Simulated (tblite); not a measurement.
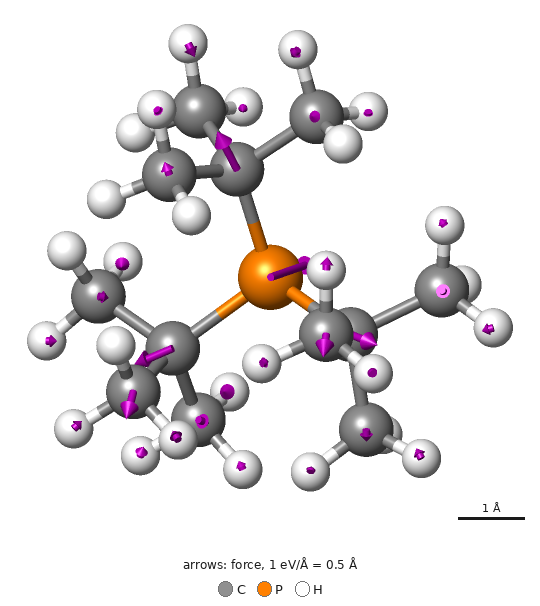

Starting geometry of C12H27P with the computed forces as purple arrows. Style: ball-and-stick. Shown at a tilt.

Computed with GFN2-xTB geometry optimisation, gas phase in tblite. 

Question: What follows when this structure is relaxed?

Answer: It isn't relaxed: the largest force vector, on the P atom, is 2.75 eV/Å. The final displacements follow the starting forces only in part (cosine between the two patterns 0.56). The atom that moves furthest after the best rigid fit is the P atom (0.14 Å). By element the largest moves are P 0.14 Å, H 0.08 Å, C 0.04 Å. Some distances before and after: C–P 1.873 → 1.937 Å, C–C 1.559 → 1.532 Å, C–H 1.106 → 1.089 Å, C–C 1.540 → 1.527 Å. Among the angles between lasting bonds that change: C–P–C 110.7° → 106.8°, P–C–C 115.0° → 118.3°, C–C–P 108.7° → 105.6°. After 36 geometry steps the energy has fallen by 8.24 kcal/mol. Cost: 0.7 s on 1 thread of Arm Neoverse V1, on a shared host.
